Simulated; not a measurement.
# Ag/MgO/Ti, plane by plane

A film of MgO between Ag and Ti, with empty space beyond the electrodes. The picture shows the structure after relaxing the atoms with PBE.

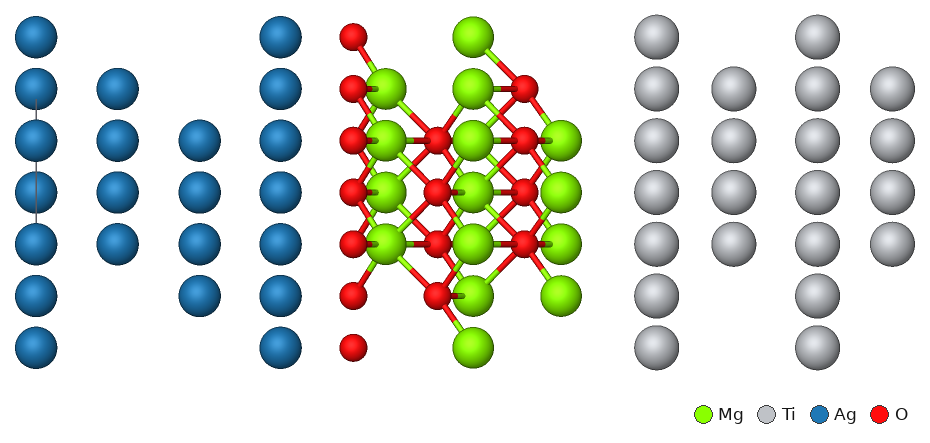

MgO has the rock-salt structure here. Left to right the picture shows four planes of Ag, six planes that each hold Mg or O, and four planes of Ti. From its first to its last plane the MgO film measures 5.96 Å. Next to it the electrodes' nearest planes stand 2.09 Å away on the left and 2.74 Å on the right. To share one net in the plane, the materials are stretched (+) or compressed (−) along the interface: Ag by +1.2 %, MgO by −1.2 % and Ti by +1.4 %.

```
plane  atoms  distance to the next (Å)
    1   1 Ag                      2.34
    2   1 Ag                      2.35
    3   1 Ag                      2.32
    4   1 Ag                      2.09
    5    1 O                      0.93
    6   1 Mg                      1.48
    7    1 O                      1.02
    8   1 Mg                      1.47
    9    1 O                      1.05
   10   1 Mg                      2.74
   11   1 Ti                      2.21
   12   1 Ti                      2.40
   13   1 Ti                      2.15
   14   1 Ti
```

Cost of the run (relaxation of atoms, PBE, Mg3Ti4Ag4O3, 14 atoms, k-mesh 12×12×1, cutoff 420 eV): 82 s of wall time on 4 threads of Arm Neoverse V1, shared host.
